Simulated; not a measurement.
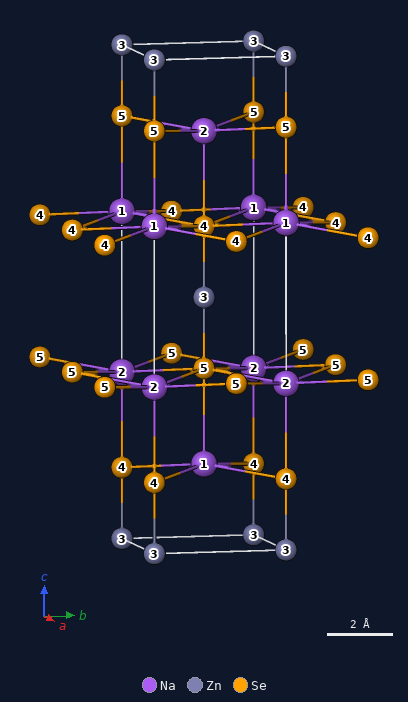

*The structure as given in the input (ball-and-stick view of the cell 2 times as large as that of the calculation, set on its symmetry axes, seen slightly off an axis; bonded neighbours outside the cell are drawn too; atoms are numbered from 1 in the order of the input).*

Near neighbours in the crystal (not all of them lie inside the picture): Na has 5 Se at 2.98 to 2.99 Å; Zn has 2 Se at 2.22 Å; Se has 5 Na at 2.98 to 2.99 Å and 1 Zn at 2.22 Å.

Run report: Na$_{2}$ZnSe$_{2}$, band-structure calculation

System: Na$_{2}$ZnSe$_{2}$ (I4/mmm, 5 atoms in the cell).
Method: DFT, r2SCAN+rVV10, plane waves, PAW, no spin polarisation.

The structure was built on a prototype by a generator; it need not be a known phase. The geometry comes from this level: r2scan-rvv10. Figures and captions count atoms from 1; the log counts them from 0 in places.

Input
```yaml
crystal:
  lattice:
    - [-2.1058316792, 2.1058316792, 7.7188115827]
    - [2.1058316792, -2.1058316792, 7.7188115827]
    - [2.1058316792, 2.1058316792, -7.7188115827]
  atoms:
    - { symbol: Na, position: [0.662721448, 0.662721448, 0.0] }
    - { symbol: Na, position: [0.337278552, 0.337278552, 0.0] }
    - { symbol: Zn, position: [0.0, 0.0, 0.0] }
    - { symbol: Se, position: [0.1439281921, 0.1439281921, 0.0] }
    - { symbol: Se, position: [0.8560718079, 0.8560718079, 0.0] }
kpoints:
  mp_grid: { grid: [10, 10, 10] }
  band_path:
    path:
      - [0.0, 0.0, 0.0]
      - [0.0, 0.0, 0.5]
      - [0.25, 0.25, 0.25]
      - [0.0, 0.5, 0.0]
      - [0.5, 0.5, -0.5]
      - [0.2686074319, 0.7313925681, -0.2686074319]
      - [-0.2686074319, 0.2686074319, 0.2686074319]
      - [-0.0372148638, 0.0372148638, 0.5]
      - [0.5, 0.5, -0.0372148638]
    npoints: 1
hamiltonian:
  xc: r2scan
  dispersion: rvv10
scf:
  occupations: { method: fermi_dirac, width: 0.03 }
  n_extra_bands: 5
output:
  forces: true
  stress: true
  eigenvalues: true
```

Command:
```bash
dft run input.yaml --threads 2 --pin off --max-ram 2211MiB --backend cpu --events-out ev --progress --plain --runs-dir out
```

What the program printed
```
basis.fft_grid_basis auto: the FFT boxes are laid along the combinations [[1, 0, 1], [0, 1, 1], [0, 0, 1]] of the cell's own vectors, 4.212, 4.212 and 8.273 Å long. The dense box has 36×36×72 points. Along the cell's own vectors, as sized, it would have 72×72×72, 4.00 times as many. Of the 16 symmetry operations that the crystal satisfies within crystal.symmetry.tolerance (time reversal apart; of a slab, those that keep its plane) the dense box along the cell's own vectors carries 16, and the one as laid loses 12 of those. basis.fft_grid_basis: typed keeps the cell's own vectors: state it where this run's energies or levels are differenced outside the engine with another run's, or held beside a run that keeps those vectors.
scf.n_extra_bands = 5 over 31 filled bands (N_el = 62.0): the run solves 36 bands
Engine: dft, x86_64-unknown-linux-gnu
Pseudopotentials: kind: paw
Pseudopotential: Na, paw, valence charge 9, recommended cutoff 500 eV (meta_gga), Na.paw
Pseudopotential: Zn, paw, valence charge 12, recommended cutoff 500 eV (meta_gga), Zn.paw
Pseudopotential: Se, paw, valence charge 16, recommended cutoff 500 eV (meta_gga), Se.paw
Functional definition: r2SCAN+rVV10
  parameter k0 = 0.174
  parameter k1 = 0.065
  parameter a1 = 4.9479
  exchange = r2scan_x(k0 = k0, k1 = k1, a1 = a1)
  correlation = r2scan_c + rvv10(11.95, 0.0093)
Crystal: 5 atoms, lattice volume = 136.917 Å³
Basis set: ecut = 500 eV, 3469 PW (Γ), FFT grids on a1+a3, a2+a3, a3, exchange–correlation on 144×144×288 points (64 copies of the dense FFT grid, shifted against one another)
Bands: 36, of which v1, the nominal top of the filled ones, is band 31 counted from 1 (30 counted from 0)
Symmetry: 16 space group operations
Space group: I4/mmm (ITA 139), of the structure as read, at distance tolerance 5.2e-5 Å
k-points: 102 of 1000
Non-local potential: Na, projectors of the file, l = 0: 3, l = 1: 2, l = 2: 1
Non-local potential: Zn, projectors of the file, l = 0: 2, l = 1: 2, l = 2: 3, l = 3: 1
Non-local potential: Se, projectors of the file, l = 0: 2, l = 1: 2, l = 2: 3, l = 3: 1
PAW form: soft (Blöchl's): semilocal exchange-correlation on the pseudo side does not see the compensation charge
rVV10 density: all electrons in the spheres
PAW frozen core: Na, regenerated for the run's functional (the file was generated under x = pbe(κ = 0.804, μ = 0.2195149727645171), c = pbe(β = 0.06672455060314922))
PAW frozen core: Zn, regenerated for the run's functional (the file was generated under x = pbe(κ = 0.804, μ = 0.2195149727645171), c = pbe(β = 0.06672455060314922))
PAW frozen core: Se, regenerated for the run's functional (the file was generated under x = pbe(κ = 0.804, μ = 0.2195149727645171), c = pbe(β = 0.06672455060314922))
PAW one-centre angular grid: Na, 302 points (default); XC on 339 of its mesh's 2595 points in the sphere
PAW one-centre angular grid: Zn, 590 points (default); XC on 261 of its mesh's 2673 points in the sphere
PAW one-centre angular grid: Se, 590 points (default); XC on 160 Gauss nodes
Initial density: superposition of atomic densities (neutral atoms: chi_scale 0, normalization atom), corrected by the library's trained network
Initial wavefunctions: pseudopotential atomic-orbital guess
Functional: x = r2scan, c = r2scan + rvv10(b = 11.95, C = 0.0093); τ floored in thin density (d = 2e-4 eV/Å³)
SCF iter   1: F=—  HF=-17259.270647 eV  |F-HF|=—  |Δ(HF+E_count)|=         —  Δρ=8.85e-3  dr2=5.50e-2  dr2_τ=1.08e-2  ethr=1.77e-3  ⟨swp⟩=6.2  Hψ=14068  notcnv=0
preconditioner: auto → Resta (q_TF=auto, 2.391 Å⁻¹)  ε∞=3.4  [insulator: Δε(μ)=1.820 eV  Ē_g=10.389 eV  σ=0.030 eV  W_gap=1.00  n_scr=32 (ndim 8)  ℏωp=16.2 eV  f_vac=0.166  D(μ)=0.00/eV (n_scr^D=0)  ε∞_Penn≈3.4]
SCF iter   2: F=—  HF=-17259.284554 eV  |F-HF|=—  |Δ(HF+E_count)|=   1.39e-2  Δρ=1.76e-3  dr2=4.20e-3  dr2_τ=6.41e-4  ethr=8.86e-5  ⟨swp⟩=2.8  Hψ=7585  notcnv=0  defer=102
SCF iter   3: F=—  HF=-17259.284251 eV  |F-HF|=—  |Δ(HF+E_count)|=   3.03e-4  Δρ=1.83e-3  dr2=2.31e-3  dr2_τ=1.06e-4  ethr=6.77e-6  ⟨swp⟩=2.0  Hψ=6549  notcnv=0  defer=102
SCF iter   4: F=—  HF=-17259.284246 eV  |F-HF|=—  |Δ(HF+E_count)|=   4.93e-6  Δρ=4.16e-4  dr2=2.06e-4  dr2_τ=8.14e-6  ethr=3.72e-6  ⟨swp⟩=2.0  Hψ=4790  notcnv=0  defer=102
SCF iter   5: F=—  HF=-17259.284301 eV  |F-HF|=—  |Δ(HF+E_count)|=   5.55e-5  Δρ=9.45e-5  dr2=1.93e-5  dr2_τ=7.67e-7  ethr=3.33e-7  ⟨swp⟩=2.0  Hψ=4314  notcnv=0  defer=102
SCF iter   6: F=—  HF=-17259.284282 eV  |F-HF|=—  |Δ(HF+E_count)|=   1.92e-5  Δρ=4.79e-5  dr2=4.56e-6  dr2_τ=5.32e-8  ethr=3.11e-8  ⟨swp⟩=2.0  Hψ=6529  notcnv=0  defer=102
SCF iter   7: F=—  HF=-17259.284284 eV  |F-HF|=—  |Δ(HF+E_count)|=   1.79e-6  Δρ=1.14e-5  dr2=1.44e-7  dr2_τ=3.43e-9  ethr=7.36e-9  ⟨swp⟩=2.0  Hψ=4889  notcnv=0  defer=102
SCF iter   8: F=-17259.284284 eV  HF=-17259.284284 eV  |F-HF|=1.09e-9  |Δ(HF+E_count)|=   1.14e-7  Δρ=3.52e-6  dr2=2.33e-8  dr2_τ=7.67e-10  ethr=1.61e-10  ⟨swp⟩=8.8  Hψ=15600  notcnv=0
SCF 1 converged in 8 iterations: F = -17259.284284 eV  dr2 = 2.33e-8
  greatest PAW one-centre occupation: 1.000 electrons in one spin orbital (limit 2), on the Na atom at site 1 (counted from 0), in its partial waves of l = 0
NSCF: frozen V_eff on 9 k-points
SCF converged after 8 iterations
Free energy (F): -17259.284284 eV
Harris-Foulkes:  -17259.284284 eV  (|F-HF|=1.09e-9)
Internal energy: -17259.284284 eV  (E = F + TS)
E sigma→0 (E₀):  -17259.284284 eV
Fermi energy:    4.303778 eV
--- Per-component energies (eV) ---
  E_band       = -1362.960841
  E_kinetic    = 610.564663
  E_local      = -10393.431750  (includes V_loc(G=0)·N_el)
  E_nonlocal   = -344.420511
  E_hartree    = 4606.343072
  E_xc         = -390.197634
  E_vxc        = -375.280567  (∫ρ·V_xc dr)
  E_paw        = -6232.308809  (= ΣΔE_a)
  E_vpaw       = -96.775069  (= ΣTr[D̂ρ^β])
  E_aug_tail   = -0.000402  (compensation charges beyond the density's cutoff)
  E_vtau       = 23.702649  (kinetic-family band-sum trace: ∫τ·v_τ [+ j·A + Jᵃ·Aᵃ] dr)
  E_ewald      = -5112.068219
  E_core_change = -3.764694  (= ΣΔE_core)
  E_smearing   = -0.000000  (= −TS)
  E_closure    = 0.000000  (closes the sum)
  Σ components = -17259.284284   (vs F -17259.284284, Δ=0.00e0)
--- Forces (eV/Å), atoms counted from 1 ---
  atom   1  Na     0.00000000     0.00000000     0.00022830
  atom   2  Na     0.00000000     0.00000000    -0.00022830
  atom   3  Zn    -0.00000000     0.00000000    -0.00000000
  atom   4  Se     0.00000000    -0.00000000    -0.00481727
  atom   5  Se    -0.00000000     0.00000000     0.00481727
  max |Σ_I F_I| component: 8.67e-19 eV/Å
--- Stress (GPa, compression-positive) ---
        0.012960       0.000000      -0.000000
        0.000000       0.012960      -0.000000
       -0.000000      -0.000000      -0.032798
  P = ⅓ Tr σ = -0.0023 GPa (-0.023 kbar)
--- Band table (eV; the first three rows and the last of 102) ---
  k-point 0: bands = ["-49.8717", "-49.8714", "-43.5532", "-43.5525", "-43.5082", "-43.5082", "-43.5081", "-43.5081", "-43.4160", "-43.4159", "-43.4131", "-43.4131", "-20.3359", "-20.3289", "-20.2658", "-20.2658", "-20.2620", "-20.2620", "-9.1319", "-8.5687", "-3.6407", "-3.4943", "-3.4943", "-3.4145", "-3.3748", "-0.8781", "1.5779", "2.8454", "2.8454", "3.0018", "3.0018", "5.1468", "8.4996", "9.1942", "9.7947", "9.7947"]
  k-point 1: bands = ["-49.8717", "-49.8713", "-43.5532", "-43.5525", "-43.5082", "-43.5082", "-43.5081", "-43.5081", "-43.4160", "-43.4159", "-43.4131", "-43.4131", "-20.3355", "-20.3292", "-20.2664", "-20.2660", "-20.2631", "-20.2624", "-9.0943", "-8.5437", "-3.6291", "-3.4978", "-3.4974", "-3.4093", "-3.3773", "-0.7861", "1.5519", "2.4699", "2.6769", "2.8165", "2.8415", "5.5499", "8.5894", "8.9614", "9.2072", "9.7533"]
  k-point 2: bands = ["-49.8716", "-49.8713", "-43.5532", "-43.5525", "-43.5082", "-43.5082", "-43.5081", "-43.5081", "-43.4160", "-43.4160", "-43.4130", "-43.4130", "-20.3345", "-20.3299", "-20.2679", "-20.2664", "-20.2659", "-20.2635", "-8.9980", "-8.4823", "-3.5970", "-3.5065", "-3.5054", "-3.3951", "-3.3845", "-0.5325", "1.4855", "1.8430", "2.2860", "2.3997", "2.5450", "6.2314", "7.6425", "8.4743", "10.0311", "10.4210"]
  k-point 101: bands = ["-49.8717", "-49.8714", "-43.5532", "-43.5525", "-43.5081", "-43.5081", "-43.5081", "-43.5081", "-43.4160", "-43.4159", "-43.4131", "-43.4131", "-20.3357", "-20.3292", "-20.2659", "-20.2659", "-20.2620", "-20.2620", "-8.9876", "-8.7507", "-3.5356", "-3.4937", "-3.4937", "-3.4145", "-3.3748", "-0.4308", "0.5451", "2.5785", "2.5785", "3.3353", "3.3353", "6.6287", "7.8018", "8.3646", "9.2947", "9.2947"]
```

File bands.tsv
```
# k_distance	band_0	band_1	band_2	band_3	band_4	band_5	band_6	band_7	band_8	band_9	band_10	band_11	band_12	band_13	band_14	band_15	band_16	band_17	band_18	band_19	band_20	band_21	band_22	band_23	band_24	band_25	band_26	band_27	band_28	band_29	band_30	band_31	band_32	band_33	band_34	band_35
# fermi_ev = 4.303778
# lock_threshold_ev = 1e-6
# [0, 0, 0] at k_distance = 0.000000
# [0, 0, 0.5] at k_distance = 1.054900
# [0.25, 0.25, 0.25] at k_distance = 1.258402
# [0, 0.5, 0] at k_distance = 2.004329
# [0.5, 0.5, -0.5] at k_distance = 2.777517
# [0.2686074319, 0.7313925681, -0.2686074319] at k_distance = 3.467925
# [-0.2686074319, 0.2686074319, 0.2686074319] at k_distance = 3.889804
# [-0.0372148638, 0.0372148638, 0.5] at k_distance = 4.580212
# [0.5, 0.5, -0.0372148638] at k_distance = 5.002092
# levels_relative_to = fermi_ev
# free_energy_ev = -17259.284284
# largest_residual_norms_ev = 1.810e-3 1.795e-3 6.507e-4 4.717e-4 6.750e-4 6.147e-4 7.170e-4 4.619e-4 8.073e-4 7.032e-4 9.251e-4 6.101e-4 6.518e-4 6.909e-4 7.568e-4 7.964e-4 6.623e-4 7.424e-4 6.740e-4 8.499e-4 7.056e-4 5.740e-4 4.199e-4 1.226e-3 1.317e-3 1.204e-3 1.166e-3 1.282e-3 1.501e-3 1.139e-3 1.270e-3 1.571e-3 1.449e-3 8.400e-4 1.810e-3 1.578e-3
0.000000	-54.175504	-54.175129	-47.857021	-47.856286	-47.811961	-47.811961	-47.811881	-47.811881	-47.719732	-47.719716	-47.716884	-47.716875	-24.639715	-24.632694	-24.569619	-24.569619	-24.565762	-24.565762	-13.435666	-12.872464	-7.944483	-7.798097	-7.798097	-7.718272	-7.678540	-5.181866	-2.725901	-1.458417	-1.458417	-1.301971	-1.301971	0.843014	4.195814	4.890374	5.490958	5.490958
1.054900	-54.175124	-54.175117	-47.856950	-47.856230	-47.811993	-47.811956	-47.811939	-47.811901	-47.719755	-47.719754	-47.716663	-47.716662	-24.635279	-24.635041	-24.575752	-24.575726	-24.570277	-24.570253	-13.068645	-12.655424	-7.831387	-7.829310	-7.805129	-7.710781	-7.658912	-4.065996	-3.236746	-2.843313	-2.826152	-2.723681	-2.157971	2.219708	2.847314	3.004900	3.891581	4.631861
1.258402	-54.175128	-54.175126	-47.856950	-47.856230	-47.811981	-47.811981	-47.811914	-47.811914	-47.719755	-47.719754	-47.716663	-47.716662	-24.635279	-24.635043	-24.575740	-24.575740	-24.570266	-24.570266	-13.068646	-12.655427	-7.830360	-7.830360	-7.805111	-7.710805	-7.658916	-4.065930	-3.113482	-3.113482	-2.843586	-2.362053	-2.362053	2.565552	2.565552	3.019573	3.419194	5.256211
2.004329	-54.175212	-54.175210	-47.856987	-47.856268	-47.811967	-47.811938	-47.811930	-47.811901	-47.719758	-47.719757	-47.716772	-47.716771	-24.636106	-24.635861	-24.575085	-24.575027	-24.566527	-24.566509	-13.190489	-12.782373	-7.852069	-7.831988	-7.794832	-7.691401	-7.688469	-4.520684	-3.696342	-2.847906	-2.795528	-1.431001	-1.008051	1.577716	2.730053	5.548642	5.727137	5.884377
2.777517	-54.175503	-54.175130	-47.857006	-47.856302	-47.811924	-47.811924	-47.811918	-47.811918	-47.719731	-47.719717	-47.716885	-47.716874	-24.639447	-24.632975	-24.569638	-24.569638	-24.565744	-24.565744	-13.291362	-13.054461	-7.839386	-7.797466	-7.797466	-7.718281	-7.678540	-4.734611	-3.758655	-1.725247	-1.725247	-0.968432	-0.968432	2.324953	3.498034	4.060781	4.990970	4.990970
3.467925	-54.175235	-54.175195	-47.856987	-47.856269	-47.811965	-47.811936	-47.811932	-47.811903	-47.719757	-47.719756	-47.716774	-47.716772	-24.636248	-24.635725	-24.575201	-24.574712	-24.566769	-24.566298	-13.184053	-12.796265	-7.838965	-7.837947	-7.794841	-7.691228	-7.688703	-4.525992	-3.412633	-3.407123	-2.484546	-1.450286	-0.989103	1.371697	3.160855	5.102183	5.695454	5.845200
3.889804	-54.175235	-54.175195	-47.856987	-47.856269	-47.811965	-47.811936	-47.811932	-47.811903	-47.719757	-47.719756	-47.716774	-47.716772	-24.636248	-24.635725	-24.575201	-24.574712	-24.566769	-24.566298	-13.184053	-12.796265	-7.838965	-7.837947	-7.794841	-7.691228	-7.688703	-4.525992	-3.412633	-3.407123	-2.484546	-1.450286	-0.989103	1.371697	3.160855	5.102183	5.695454	5.845200
4.580212	-54.175130	-54.175125	-47.856951	-47.856231	-47.811992	-47.811956	-47.811939	-47.811902	-47.719755	-47.719754	-47.716666	-47.716665	-24.635256	-24.635109	-24.575668	-24.575616	-24.570294	-24.570190	-13.071012	-12.660403	-7.830992	-7.828861	-7.805352	-7.710271	-7.659798	-4.080192	-3.221246	-2.899239	-2.817546	-2.669420	-2.145299	2.242095	2.844936	2.950547	4.024121	4.673229
5.002092	-54.175130	-54.175125	-47.856951	-47.856231	-47.811992	-47.811956	-47.811939	-47.811902	-47.719755	-47.719754	-47.716666	-47.716665	-24.635256	-24.635109	-24.575668	-24.575616	-24.570294	-24.570190	-13.071012	-12.660403	-7.830992	-7.828861	-7.805352	-7.710271	-7.659798	-4.080192	-3.221246	-2.899239	-2.817546	-2.669420	-2.145299	2.242095	2.844936	2.950547	4.024121	4.673229
```

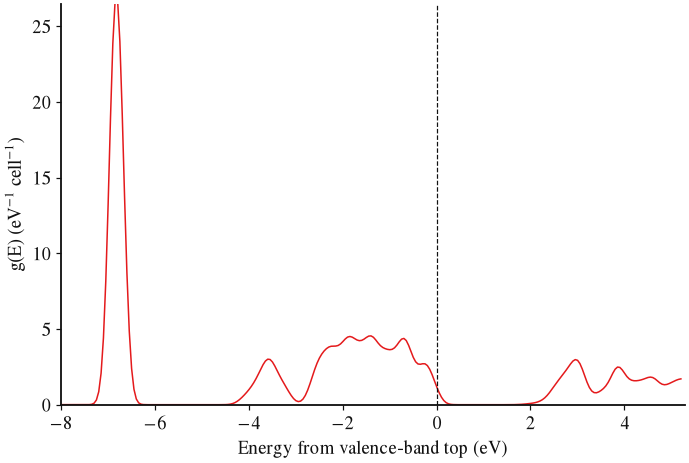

*Density of states (the curve is built from the levels of the k mesh with Gaussians 0.3 eV wide, which also blur the band edges), with energies from the valence-band top.*

There is a gap of 1.80 eV on the k-point mesh. Small ripples come from the finite k-point mesh.

Summary

| quantity | value |
| --- | --- |
| outcome | converged |
| space group (tolerance 0.01 Å) | I4/mmm (139) |
| electrons treated | 62 |
| free energy | −17259.2843 eV |
| Fermi energy | 4.304 eV |
| gap on the k-point mesh | 1.80 eV |
| pressure | 0.00 GPa |
| largest force (length of the vector) | 0.005 eV/Å |
| hardware | 2 threads of Intel Xeon @ 2.50GHz (Skylake/Cascade Lake), 32 GiB of memory available, shared host |
| wall time | 45 s (CPU time 88 s) |
| peak memory | 1.2 GiB |
